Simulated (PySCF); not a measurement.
C4H8FOSi (SMILES O[C]1CC([SiH2]F)C1) (doublet)

```xyz
15

O     2.4352   -0.2629   -0.9607
C     1.5679   -0.2446    0.1046
C     0.6955    0.9112    0.4935
C    -0.4660   -0.1014    0.6642
Si   -1.9489    0.1603   -0.4815
F    -2.6661    1.5352   -0.0340
C     0.4770   -1.2601    0.2608
H     2.7862    0.6226   -1.1045
H     0.5544    1.6714   -0.2836
H     0.9799    1.4254    1.4144
H    -0.7822   -0.1791    1.7063
H    -2.9556   -0.8780   -0.3245
H    -1.5423    0.4023   -1.8585
H     0.6418   -2.0044    1.0416
H     0.2188   -1.7901   -0.6600
```

Geometry: GFN2-xTB.

Method: PySCF 2.14.0, density-fitted response routines, UKS B3LYP, pcH-1 on C F H O Si, non-relativistic, mean-field spin-orbit, GIAO.

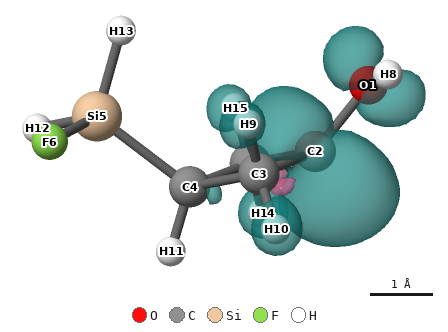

Figure 1. Isosurfaces of the spin density (α minus β) at +0.02 (teal) and −0.02 e/Å³ (pink), seen from one side.

Question: Which atoms carry the spin?

Answer: The unpaired spin (1 electron) lies mostly on C2 (about 0.6) and O1 (about 0.2), in electrons by Hirshfeld's partition.

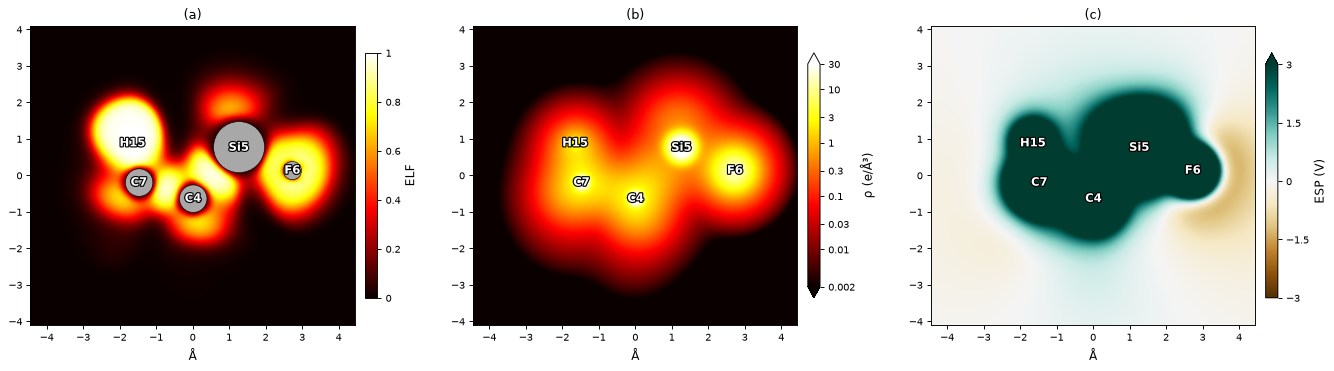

Figure 2. (a) ELF; (b) electron density; (c) molecular electrostatic potential on the plane of atoms C4, C7 and H15. Grey discs cover the atomic cores in the ELF map.

Question: Describe what can be read from this map.

Answer: Atoms in the plane: C, Si, F and H. Si–F (1.61 Å): ρ at the midpoint is about 1.1 e/Å³; the ELF peaks at about 0.85 in the valence shell of F, 0.5 Å from its nucleus, and is about 0.50 at the midpoint. C–Si (1.89 Å): ρ at the midpoint is about 0.96 e/Å³; the ELF peaks at about 0.95 between the atoms: a shared electron pair. C–C (1.55 Å): ρ is about 1.6 e/Å³ halfway; the ELF peaks at about 0.95 between the atoms, as expected for localised, covalent bonding. C–H (1.09 Å): ρ is about 2 e/Å³ halfway; the ELF climbs to about 1 towards the hydrogen, as it does in any bond to H (a covalent bond by its length). The ELF also peaks beside F6, away from the bonds: non-bonding electrons, paired or unpaired. In this plane, outside the dense part of the molecule, the potential is most negative (−1.3 V) near F6.

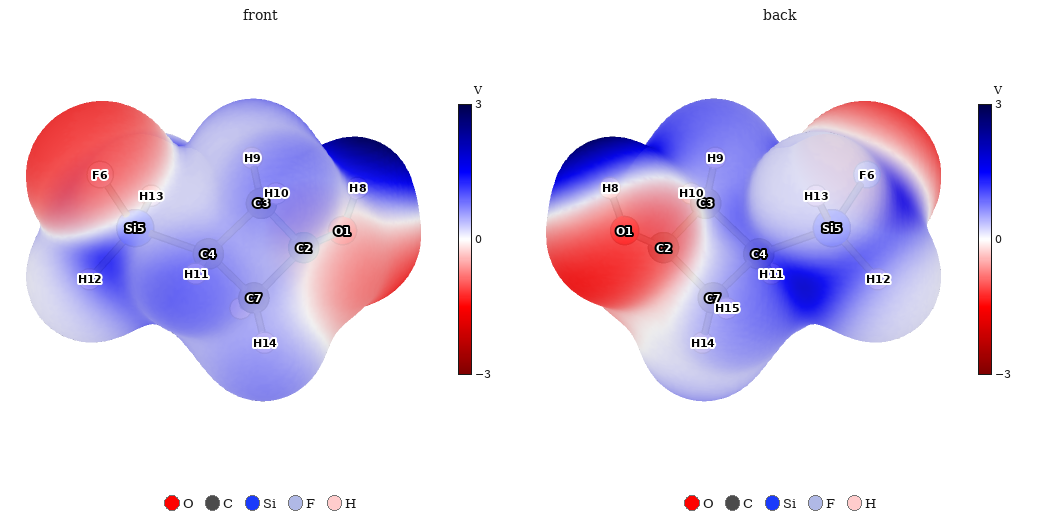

Figure 3. The electrostatic potential painted on the density surface at 0.002 e/bohr³, seen from the front and from behind; red is negative and blue positive.

Question: Describe the electrostatic potential map.

Answer: The most negative region (about −1.3 V, or −30 kcal/mol for a unit charge) lies over O1, the most positive (about +2.7 V, or +62 kcal/mol for a unit charge) over H8. O1 is a likely acceptor of a hydrogen bond.

Time and hardware: the PySCF run behind this (15 atoms in its input) needed 73 s on one thread of Arm Neoverse V1, with a peak memory of 0.96 GiB. The host was shared with other jobs.
